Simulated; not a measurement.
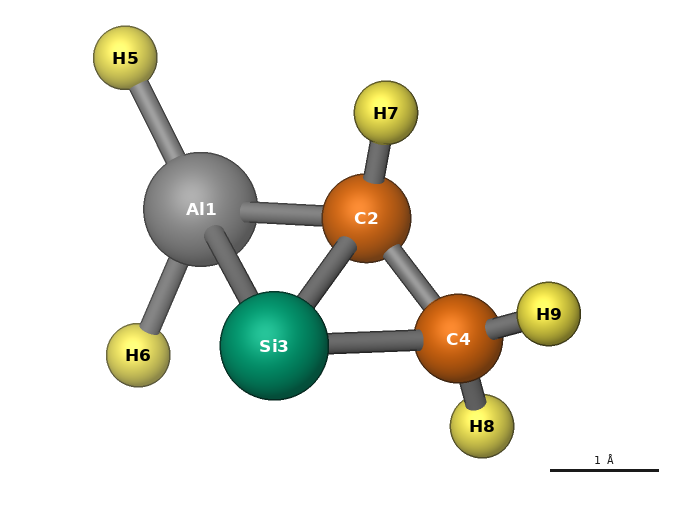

Orthographic view with a scale bar. The geometry was computed by an optimisation with PBE0-D4/def2-TZVP. No frequency run is at hand to confirm it as a minimum.

Reconstruct the coordinates (Å) as seen: x to the right, y up, z towards the viewer, origin at the mean of the atomic positions.

```xyz
9
C2H5AlSi
Al  -1.21   0.51  -1.01
C    0.33   0.43   0.12
Si  -0.53  -0.76   1.42
C    1.18  -0.69   0.59
H   -1.91   1.91  -1.21
H   -1.79  -0.84  -1.63
H    0.51   1.40   0.57
H    1.40  -1.50  -0.10
H    2.02  -0.46   1.24
```

Cost: the PBE0-D4/def2-TZVP run behind this (9 atoms in its input) needed 41 s of wall time on 2 threads of Intel Xeon 6975P-C. The host was shared with other jobs. The program was a development build.
